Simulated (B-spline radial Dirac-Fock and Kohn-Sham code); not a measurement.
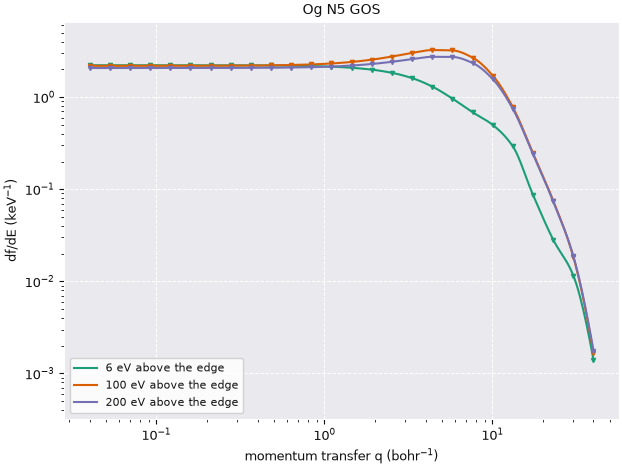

Figure. The generalised oscillator strength of one subshell against momentum transfer, at the energies in the key. Species: neutral Og, N5 (4d5/2) edge at 1871.0 eV (a computed orbital energy). Computed with a B-spline radial atomic code: first Born approximation, a Dirac–Hartree–Slater potential with a Latter tail, continuum alone (no white lines).

What can be read from it?

At 200 eV above the edge the optical limit (small q) is 2.07 keV⁻¹; the strength rises to 2.74 keV⁻¹ at q ≈ 4.4 bohr⁻¹ and has dropped to half near q ≈ 11 bohr⁻¹. At 6 eV above the edge the optical limit is 2.22 keV⁻¹.
